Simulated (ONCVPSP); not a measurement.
## Run report: In, pseudopotential generation

Indium (In, Z = 49), core [Kr], reference valence 4d10 5s1 5p2, valence charge 13. Computed at this level: ONCV potential, PW91, scalar-relativistic, made with ONCVPSP 4.0.1.

### The input
```
# ATOM AND REFERENCE CONFIGURATION
# atsym  z   nc   nv     iexc    psfile
  In 49.00    8    3  -109134      upf
#
#   n    l    f
    1    0    2.00
    2    0    2.00
    2    1    6.00
    3    0    2.00
    3    1    6.00
    3    2   10.00
    4    0    2.00
    4    1    6.00
    4    2   10.00
    5    0    1.00
    5    1    2.00
#
# PSEUDOPOTENTIAL AND OPTIMIZATION
# lmax
    2
#
#   l,   rc,      ep,       ncon, nbas, qcut
    0    2.30    0.00    4    7    2.80
    1    2.65    0.00    4    8    3.10
    2    1.65    0.00    4    9    9.80
#
# LOCAL POTENTIAL
# lloc, lpopt,  rc(5),   dvloc0
    4    3    1.30    0.00
#
# VANDERBILT-KLEINMAN-BYLANDER PROJECTORs
# l, nproj, debl
    0    1    4.00
    1    1    0.80
    2    2    0.70
#
# MODEL CORE CHARGE
# icmod, fcfact, rcfact
    3    3.25    1.20
#
# LOG DERIVATIVE ANALYSIS
# epsh1, epsh2, depsh
   -2.00    5.00    0.02
#
# OUTPUT GRID
# rlmax, drl
    6.00    0.01
#
# TEST CONFIGURATIONS
# ncnf
    4
# nvcnf
#   n    l    f
    3
    4    2   10.00
    5    0    2.00
    5    1    1.00
#
    3
    4    2   10.00
    5    0    2.00
    5    1    0.00
#
    3
    4    2   10.00
    5    0    1.00
    5    1    0.00
#
    3
    4    2    9.00
    5    0    2.00
    5    1    2.00
#
```

Run as:
```bash
oncvpsp.x < In.dat > In.out
```

### Output (extracts)
```
ONCVPSP  (Optimized Norm-Conservinng Vanderbilt PSeudopotential)
scalar-relativistic version 4.0.1

#   n    l    f        energy (Ha)
    1    0    2.00    -1.0201440E+03
    2    0    2.00    -1.5279973E+02
    2    1    6.00    -1.3716264E+02
    3    0    2.00    -2.9042980E+01
    3    1    6.00    -2.3922294E+01
    3    2   10.00    -1.5969254E+01
    4    0    2.00    -4.4604454E+00
    4    1    6.00    -2.9342627E+00
    4    2   10.00    -7.4516529E-01
    5    0    1.00    -3.4080429E-01
    5    1    2.00    -1.1987235E-01

Reference configufation results
  iterations    27
  all-electron total energy (Ha)   -5.88230187D+03

Begin loop to  construct optimized pseudo wave functions
and semi-local pseudopoentials for all angular momenta

Calculating optimized projector #   1

 for l=   0

    Fraction of norm inside rc  0.444524
    Optimizing pswf for qcut=   2.80 a_B^-1,  ecut=   3.91 Ha
    Residual kinetic energy error=  4.67D-03 Ha

    Energy error per electron        Cutoff
         Ha          eV             Ha
         0.01000     0.27211        3.24
         0.00100     0.02721       10.02
         0.00010     0.00272       21.28
         0.00001     0.00027       25.12

Calculating optimized projector #   1

 for l=   1

    Fraction of norm inside rc  0.302093
    Optimizing pswf for qcut=   3.10 a_B^-1,  ecut=   4.80 Ha
    Residual kinetic energy error=  2.64D-04 Ha

    Energy error per electron        Cutoff
         Ha          eV             Ha
         0.01000     0.27211        1.00
         0.00100     0.02721        3.50
         0.00010     0.00272        8.91
         0.00001     0.00027       26.44

WARNING wellstate: negative energy specified for n= 5 l=  2
WARNING scattering state with energy  0.25000000
WARNING will be used for the first projector

   Wellstate for l =  2  n =  5
     eigenvalue =   0.2500
     asymptotic potential =   0.7500
     half-point radius =  5.9462

Calculating optimized projector #   1

 for l=   2

    Fraction of norm inside rc  0.842433
    Optimizing pswf for qcut=   9.79 a_B^-1,  ecut=  47.96 Ha
    Residual kinetic energy error=  3.35D-07 Ha

    Energy error per electron        Cutoff
         Ha          eV             Ha
         0.01000     0.27211       27.32
         0.00100     0.02721       33.64
         0.00010     0.00272       38.70
         0.00001     0.00027       42.56

Calculating optimized projector #   2

 for l=   2

    Fraction of norm inside rc  0.041131
    Optimizing pswf for qcut=   9.79 a_B^-1,  ecut=  47.96 Ha
    Residual kinetic energy error=  6.87D-08 Ha

    Energy error per electron        Cutoff
         Ha          eV             Ha
         0.01000     0.27211       20.08
         0.00100     0.02721       28.16
         0.00010     0.00272       34.64
         0.00001     0.00027       39.90

Construct Vanderbilt / Kleinmman-Bylander projectors

B matrix Hermiticity error, ll=   2
   1   2    8.3658E-05

  Orthonormal projector coefficients -3.0068E+00 -5.7960E-01

Model core correction analysis
  based on d2Exc/dn_idn_j

d2excae - all-electron derivatives

   -2.115760D-02   -6.978812D-03   -2.987063D-03
   -6.978014D-03   -2.713673D-02   -2.131998D-02
   -2.986693D-03   -2.131727D-02   -2.489971D-02

d2excps - pseudofunction derivatives with no core correction

   -3.340166D-02   -8.263431D-03   -3.389953D-03
   -8.262519D-03   -2.787439D-02   -2.163510D-02
   -3.389585D-03   -2.163267D-02   -2.501230D-02

rms 2nd derivative error    4.140550E-03

rmatch, rhocmatch    0.9408   11.8433

Teter function model core charge with specified parameters

d2excps - pseudofunction derivatives with core correction

   -2.829999D-02   -8.100988D-03   -3.352561D-03
   -8.100067D-03   -2.784440D-02   -2.162511D-02
   -3.352189D-03   -2.162268D-02   -2.500870D-02

rms 2nd derivative error    2.460763E-03

Pseudoatom total energy  -56.604972

Diagnostic tests using Vanderbilt-Kleinman-Bylander pseudopotentials
  1 or more projectors used as specified by nproj input data

   l    rcore       rmatch      e in        delta e   norm test  slope test

   0   2.3078745   2.3779466  -0.3408043  -0.0000012   0.9999996   1.0000098

   1   2.6641810   2.7450713  -0.1198723  -0.0000000   1.0000008   0.9999382

   2   1.6509171   1.7010425  -0.7451653  -0.0000080   1.0001462   1.0001571
   2   1.6509171   1.7010425   0.2500000  -0.0000046   1.0002790   1.0002790

 Testing for bound ghosts
   n   l    E NL Schr. Eq   E Basis Diag.   E Cutoff

       0                       -2.557177     23.53  WARNING - GHOST(-)
   1   0       -0.340806       -0.339502     23.53

   2   1       -0.119872       -0.115034     31.09

   3   2       -0.745173       -0.744992    162.93

 Testing for highly-localized positive-energy ghosts
       l    <radius>/rc     E Basis Diag.   E Cutoff

       1        0.331618        0.023465     31.09  WARNING - GHOST(+)

Test configuration 0

   n   l     f        eae           eps        diff
   1   0  2.0000-1020.14402108
   2   0  2.0000 -152.79972983
   2   1  6.0000 -137.16263636
   3   0  2.0000  -29.04298012
   3   1  6.0000  -23.92229410
   3   2 10.0000  -15.96925422
   4   0  2.0000   -4.46044541
   4   1  6.0000   -2.93426265
   4   2 10.0000   -0.74516529   -0.74517329   -8.00D-06
   5   0  1.0000   -0.34080429   -0.34080553   -1.23D-06
   5   1  2.0000   -0.11987235   -0.11987239   -3.71D-08

    Total energies and differences
      AE_ref= -5.88230187D+03  AE_tst= -5.88230187D+03  dif=  0.00D+00
      PS_ref= -5.66049723D+01  PS_tst= -5.66049723D+01  dif= -1.49D-13
      PSP excitation error=  1.49D-13

Test configuration 1

   n   l     f        eae           eps        diff
   1   0  2.0000-1020.08242858
   2   0  2.0000 -152.73966311
   2   1  6.0000 -137.10259834
   3   0  2.0000  -28.98214754
   3   1  6.0000  -23.86148341
   3   2 10.0000  -15.90857644
   4   0  2.0000   -4.39886995
   4   1  6.0000   -2.87271458
   4   2 10.0000   -0.68596323   -0.68688093   -9.18D-04
   5   0  2.0000   -0.30450285   -0.30495363   -4.51D-04
   5   1  1.0000   -0.09401706   -0.09428543   -2.68D-04

    Total energies and differences
      AE_ref= -5.88230187D+03  AE_tst= -5.88251772D+03  dif= -2.16D-01
      PS_ref= -5.66049723D+01  PS_tst= -5.68210018D+01  dif= -2.16D-01
      PSP excitation error=  1.77D-04

Test configuration 2

   n   l     f        eae           eps        diff
   1   0  2.0000-1020.35933327
   2   0  2.0000 -153.01507547
   2   1  6.0000 -137.37818377
   3   0  2.0000  -29.25736618
   3   1  6.0000  -24.13671366
   3   2 10.0000  -16.18373394
   4   0  2.0000   -4.67413465
   4   1  6.0000   -3.14814031
   4   2 10.0000   -0.96068039   -0.95954721    1.13D-03
   5   0  2.0000   -0.55179543   -0.55193991   -1.44D-04

    Total energies and differences
      AE_ref= -5.88230187D+03  AE_tst= -5.88231856D+03  dif= -1.67D-02
      PS_ref= -5.66049723D+01  PS_tst= -5.66216749D+01  dif= -1.67D-02
      PSP excitation error=  8.53D-06

Test configuration 3

   n   l     f        eae           eps        diff
   1   0  2.0000-1020.75334187
   2   0  2.0000 -153.40431363
   2   1  6.0000 -137.76769608
   3   0  2.0000  -29.64701244
   3   1  6.0000  -24.52635082
   3   2 10.0000  -16.57309756
   4   0  2.0000   -5.06391755
   4   1  6.0000   -3.53787873
   4   2 10.0000   -1.34541011   -1.34247527    2.93D-03
   5   0  1.0000   -0.87302127   -0.87269475    3.27D-04

    Total energies and differences
      AE_ref= -5.88230187D+03  AE_tst= -5.88160839D+03  dif=  6.93D-01
      PS_ref= -5.66049723D+01  PS_tst= -5.59113989D+01  dif=  6.94D-01
      PSP excitation error= -9.36D-05

Test configuration 4

psatom: WARNING lschvkbb convergence error n,l,iter=   3   2  13
ea(ii),et,emin,emax -7.937508E-01 -8.731259E-01 -8.731259E-01 -8.731259E-01
run_config: WARNING for fully non-local PS atom, stg. 2
 WARNING no output for configuration 5
```

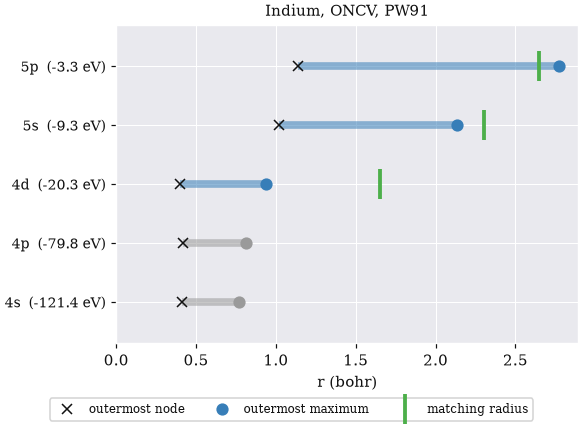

**Figure 1.** Outer shells of the all-electron reference atom: each bar runs from the outermost node (or the nucleus) to the outermost maximum of u(r); the tick is the radius chosen for the pseudo-wave. Shells without a tick have no pseudo-wave of their own. Levels, nodes and maxima are from ld1.x, scalar-relativistic.

- Radii against the shells: 4d: 1.65 bohr, outside the maximum; 5s: 2.30 bohr, outside the maximum; 5p: 2.65 bohr, between node and maximum.

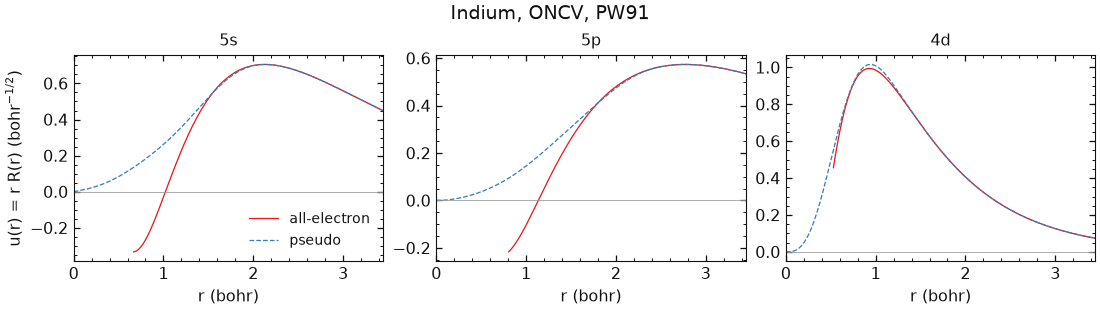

**Figure 2.** Pseudo-waves (dashed) against the all-electron radial functions (solid). The innermost oscillations of some all-electron curves aren't drawn. Reference configuration 4d10 5s1 5p2.

- Matching radii: 5s at 2.30 bohr; 5p at 2.65 bohr; 4d at 1.65 bohr. The curves merge smoothly, so the plot gives these only roughly.
- Nodes of the pseudo-waves: 5s has no node; 5p has no node; 4d has no node.
- Cutoffs needed: 34 Ha (loose) and 39 Ha (tight), as the cutoffs at which the residual kinetic energy of the hardest occupied pseudo-wave falls to 1 and 0.1 mHa per electron. The potential isn't sound: its ghost test gives GHOST(-) flagged for s at -69.6 eV; GHOST(+) flagged for p at 0.64 eV.

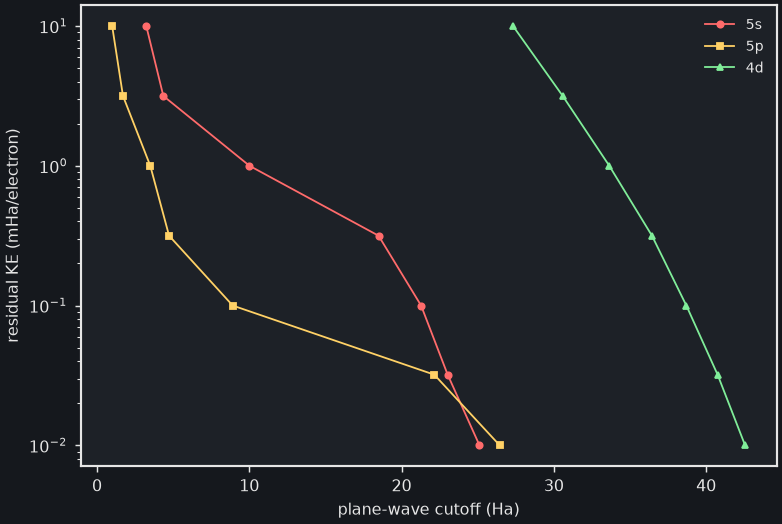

**Figure 3.** Residual kinetic energy of the pseudo-waves (the first of each channel, and further valence shells) beyond the plane-wave cutoff, as the generator prints it.

- Cutoffs for the occupied states: 34 Ha for 1 mHa and 39 Ha for 0.1 mHa per electron. The first is set by 4d.
- Hardest wave at 1 mHa per electron: 4d, with rc = 1.65 bohr and qcut = 9.8 1/bohr. The optimisation minimises, but can't always remove, the kinetic energy above qcut²/2 = 48.0 Ha, and a larger rc would as a rule soften the wave at some cost in transferability.
- Cutoffs for 1 mHa per electron: 4d: 34 Ha; 5s: 10 Ha; 5p: 3.5 Ha.

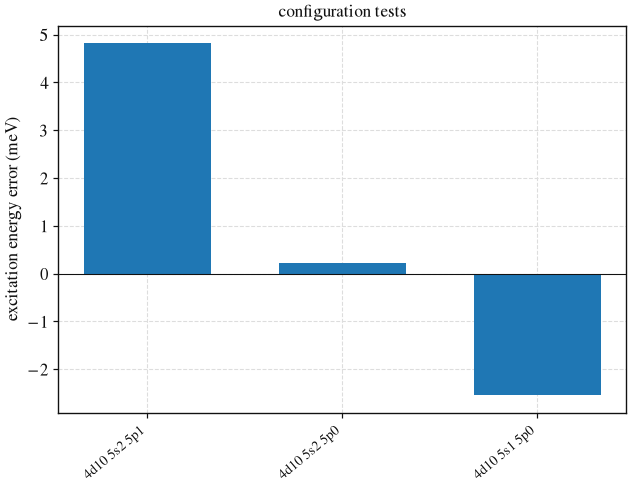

**Figure 4.** Errors, all-electron minus pseudo, of the energies of valence configurations relative to the unpolarised reference 4d10 5s1 5p2. Not all tests gave a result: 1 of 4 tests not solved.

- Worst configuration: 4d10 5s2 5p1 (neutral): the error is +4.8 meV on an all-electron energy of -5.87 eV relative to the reference, or 0.082 %.
- Configurations within 10 meV and within 50 meV: 3 and 3 of 3.
- Errors in meV: 4d10 5s2 5p1: +4.8; 4d10 5s2 5p0: +0.2; 4d10 5s1 5p0: -2.5.

### Results in brief

- outcome: generated, with a ghost state
- cutoffs needed: 34 Ha and 39 Ha (the cutoffs at which the residual kinetic energy of the hardest occupied pseudo-wave falls to 1 and 0.1 mHa per electron)
- ghost test: GHOST(-) flagged for s at -69.6 eV; GHOST(+) flagged for p at 0.64 eV
- configuration tests: 1 of 4 tests not solved
- rms error of d²Exc/dni dnj: 4.14 mHa without and 2.46 mHa with the model core
- largest excitation error among the tests solved: +4.8 meV (all-electron minus pseudo) for 4d10 5s2 5p1
- range over which the phases arctan(r R′/R) at the test radius agree within 0.05 rad (a looser test near the poles than one of phase shifts): s: up to about 1.6 Ha; p: up to about -0.0 Ha; d: over the whole range computed; f: not judged, local potential alone
- hardware: 1 CPU thread, shared host
- wall time: 4.7 s

### Notes

The potential has a bound ghost state, so it can't be used as it stands. Warnings of the program, in the generation or the tests: wellstate: negative energy specified for n= 5 l= 2; psatom: WARNING lschvkbb convergence error n,l,iter= 3 2 13.
